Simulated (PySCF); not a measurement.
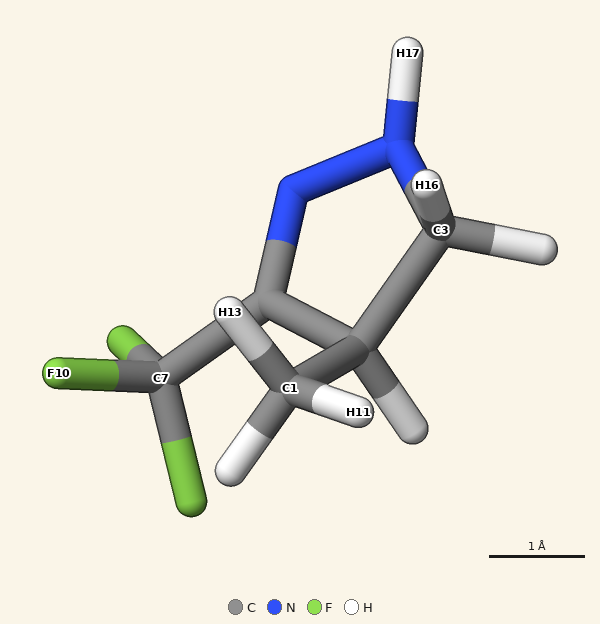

Figure 1. The input geometry (stick view, seen at a tilt; atoms are numbered from 1 in the order of the input). Bond lengths as drawn: C–C 1.48 to 1.54 Å, C–F 1.33 to 1.35 Å, C–H 1.09 to 1.10 Å, C–N 1.28 to 1.47 Å, H–N 1.01 Å and N–N 1.33 Å.

## NMR shielding calculation, with input and output: C5H7F3N2

C5H7F3N2, computed with GIAO PBE0/pcSseg-1 NMR shielding, non-relativistic, gas phase (PySCF 2.14.0).

The geometry comes from this level: GFN2-xTB. Figures and captions count atoms from 1; the log counts them from 0 in places.

**The input**
```
{"job": {"kind": "nmr", "xc": "PBE0", "basis": "pcSseg-1"}, "charge": 0, "multiplicity": 1}
C     -0.922216     1.472239     0.002296
C     -0.367138     0.181766    -0.593367
C     -1.316393    -1.027826    -0.464584
N     -0.468017    -2.051420     0.151850
N      0.685855    -1.558327     0.578534
C      0.832836    -0.354872     0.170059
C      2.067248     0.431497     0.414575
F      3.139203    -0.322702     0.667564
F      2.377836     1.210710    -0.640972
F      1.943138     1.279725     1.459989
H     -1.832401     1.760757    -0.518090
H     -0.199484     2.277892    -0.097786
H     -1.147394     1.341104     1.058682
H     -0.087988     0.358892    -1.636929
H     -1.677013    -1.390096    -1.428424
H     -2.176036    -0.792583     0.172422
H     -0.859036    -2.804726     0.694271
```

The first line tells a small driver script what to run in PySCF; the rest is the geometry in Å.

Run on 1 CPU thread, shared host.

Run as:
```bash
OMP_NUM_THREADS=1 python <driver script> task.json out
```

**Log**
```
coarse grid: 15152 points
cycle   1  E = -602.8448645678  dE =  1.746e+00  |g| = 8.939e-01  |ddm| = 3.812e+00
cycle   2  E = -602.7198954696  dE =  1.250e-01  |g| = 1.307e+00  |ddm| = 1.158e+00
cycle   3  E = -602.9821747274  dE = -2.623e-01  |g| = 1.124e-01  |ddm| = 6.948e-01
cycle   4  E = -602.9832741906  dE = -1.099e-03  |g| = 8.889e-02  |ddm| = 1.578e-01
cycle   5  E = -602.9850418395  dE = -1.768e-03  |g| = 1.754e-02  |ddm| = 8.051e-02
cycle   6  E = -602.9851021872  dE = -6.035e-05  |g| = 4.440e-03  |ddm| = 1.646e-02
cycle   7  E = -602.9851060714  dE = -3.884e-06  |g| = 1.033e-03  |ddm| = 3.888e-03
final grid: 150440 points
cycle   8  E = -603.0611014167  dE = -6.246e-05  |g| = 9.393e-03  |ddm| = 3.748e-02
cycle   9  E = -603.0610925202  dE =  8.897e-06  |g| = 1.201e-02  |ddm| = 1.645e-02
cycle  10  E = -603.0611205952  dE = -2.808e-05  |g| = 1.023e-03  |ddm| = 8.745e-03
cycle  11  E = -603.0611207583  dE = -1.631e-07  |g| = 4.805e-04  |ddm| = 1.100e-03
cycle  12  E = -603.0611208005  dE = -4.218e-08  |g| = 1.953e-04  |ddm| = 4.977e-04
cycle  13  E = -603.0611208078  dE = -7.269e-09  |g| = 5.161e-05  |ddm| = 1.664e-04
cycle  14  E = -603.0611208083  dE = -5.475e-10  |g| = 1.265e-05  |ddm| = 5.087e-05
```

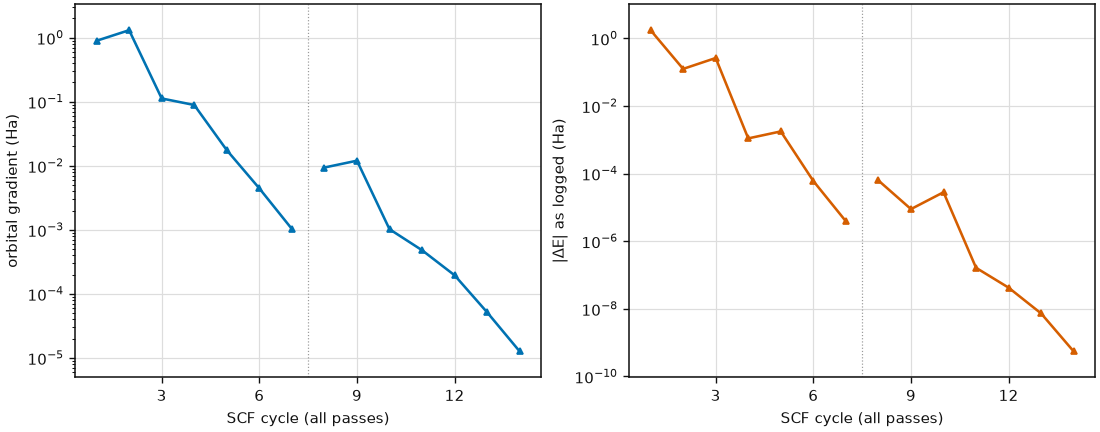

Figure 2. Convergence of the self-consistent field: orbital gradient and size of the energy change against the SCF cycle. The dotted line marks the change from a coarse to the final integration grid. The first 7 cycles use a coarse grid, the final grid takes over at cycle 8, and the field converges after 14 cycles in all.

```
converged SCF energy = -603.0611208083

GIAO shielding tensors (ppm)
atom      isotropic    diamagn.    paramagn.     s11        s22        s33       span
  0 C      164.899     247.170     -82.270    150.157    161.570    182.971     32.814
  1 C      145.118     247.328    -102.210    121.707    148.834    164.812     43.105
  2 C      128.957     246.246    -117.289     96.286    130.253    160.332     64.046
  3 N      122.816     325.357    -202.541     51.956     97.391    219.102    167.147
  4 N     -133.659     322.487    -456.146   -470.498   -110.418    179.938    650.437
  5 C       46.350     259.375    -213.025    -46.710     90.190     95.570    142.280
  6 C       54.967     238.802    -183.835     48.474     56.526     59.902     11.428
  7 F      257.528     467.600    -210.072    180.560    251.653    340.371    159.811
  8 F      255.281     474.427    -219.146    167.718    248.489    349.637    181.919
  9 F      232.004     474.119    -242.115    144.968    220.313    330.732    185.764
 10 H       30.497      29.403       1.094     25.938     28.064     37.489     11.551
 11 H       29.953      29.822       0.131     24.873     29.595     35.390     10.517
 12 H       30.717      30.549       0.168     27.817     28.750     35.583      7.766
 13 H       28.282      31.174      -2.891     24.803     26.869     33.176      8.372
 14 H       27.570      29.256      -1.687     23.279     26.530     32.900      9.622
 15 H       28.488      30.589      -2.101     23.932     28.467     33.066      9.134
 16 H       26.561      32.236      -5.675     20.135     26.342     33.207     13.072
```

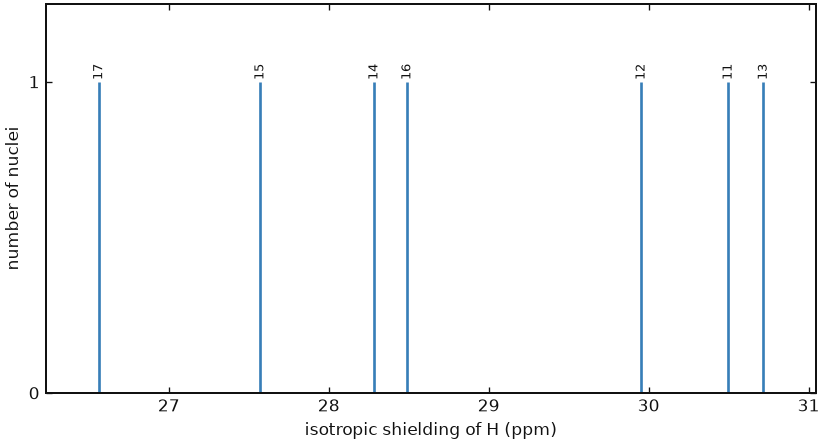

Figure 3. Isotropic shieldings of the hydrogen nuclei in this fixed geometry, labelled by atom number; shielding grows to the right, so chemical shift grows to the left. The least shielded is H17 (26.6 ppm), the most shielded H13 (30.7 ppm).

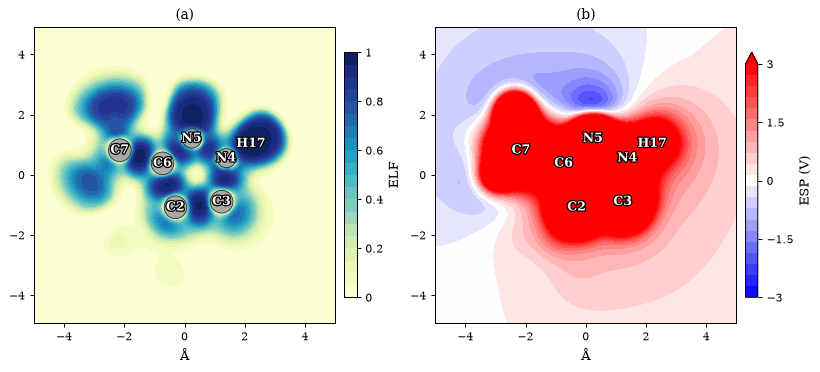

Figure 4. (a) ELF; (b) molecular electrostatic potential on the plane of atoms C3, C2 and C6. Grey discs, where drawn, cover atomic cores. The section cuts through C, N and H sites. C–N (1.28 Å): the ELF peaks at about 0.90 between the atoms; a multiple bond by its length, whose ELF region spreads away from the axis.

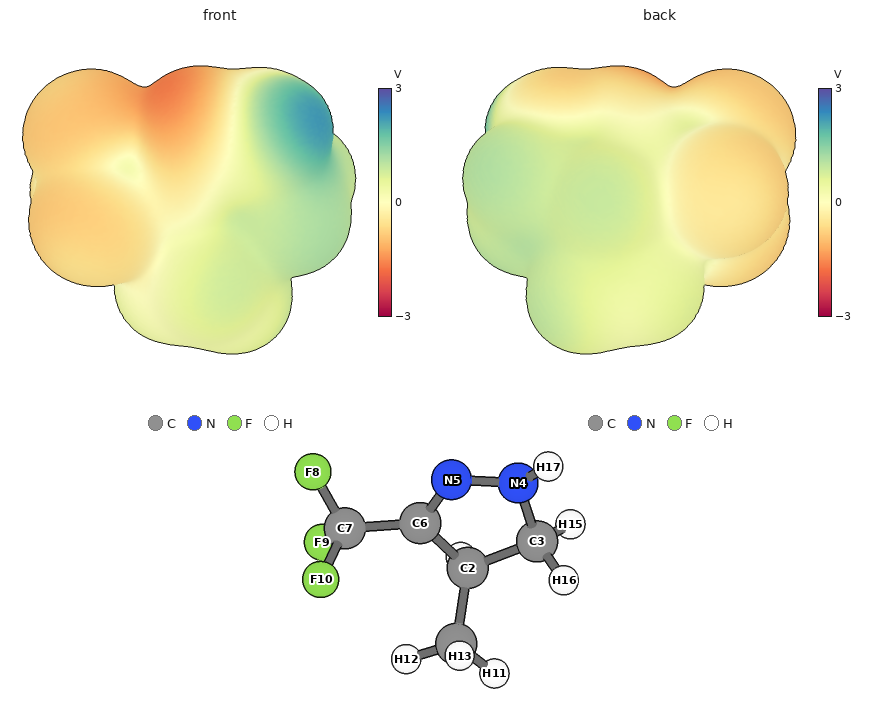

Figure 5. The molecular electrostatic potential painted on the density surface at 0.002 e/bohr³, seen at a tilt and from behind; red is negative and blue positive. The bare structure is drawn below in the same view. Its dipole moment is 4.54 D.

**Key numbers**

```json
{"quantity": "outcome", "value": "converged"}
{"quantity": "total energy", "value": "−603.061121 hartree"}
{"quantity": "HOMO", "value": "−6.58 eV"}
{"quantity": "LUMO", "value": "−0.46 eV"}
{"quantity": "dipole moment", "value": "4.54 D"}
{"quantity": "isotropic shielding, C", "value": "46.3 to 164.9 ppm"}
{"quantity": "isotropic shielding, N", "value": "−133.7 to 122.8 ppm"}
{"quantity": "isotropic shielding, F", "value": "232.0 to 257.5 ppm"}
{"quantity": "isotropic shielding, H", "value": "26.6 to 30.7 ppm"}
{"quantity": "wall time", "value": "2 min"}
{"quantity": "peak memory", "value": "0.92 GiB"}
```
